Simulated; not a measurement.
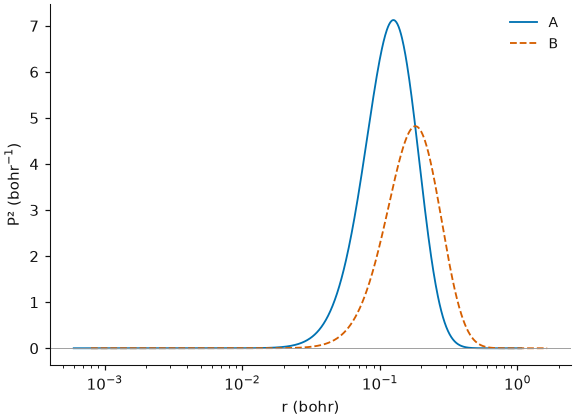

Two nuclei with the same 31 electrons, [Ar] 3d10 4s2 4p1 (high spin), were computed: Eu³²⁺; Po⁵³⁺. Computed with the in-house radial solver: scalar-relativistic Kohn-Sham, r2SCAN, spin-polarised, spherical densities, finite nucleus.

The plot shows P² of the 3d down orbital in both runs (large components where relativistic).

**Which curve belongs to which run?**

A is Po⁵³⁺ (⟨r⟩ = 0.151 bohr, eigenvalue −5506 eV); B is Eu³²⁺ (⟨r⟩ = 0.220 bohr, eigenvalue −2287 eV). The larger nuclear charge pulls the orbital in.

Timing: of two timed runs behind this, the shorter took 0.12 s of wall time and the longer 0.13 s, on one thread (processor not recorded).
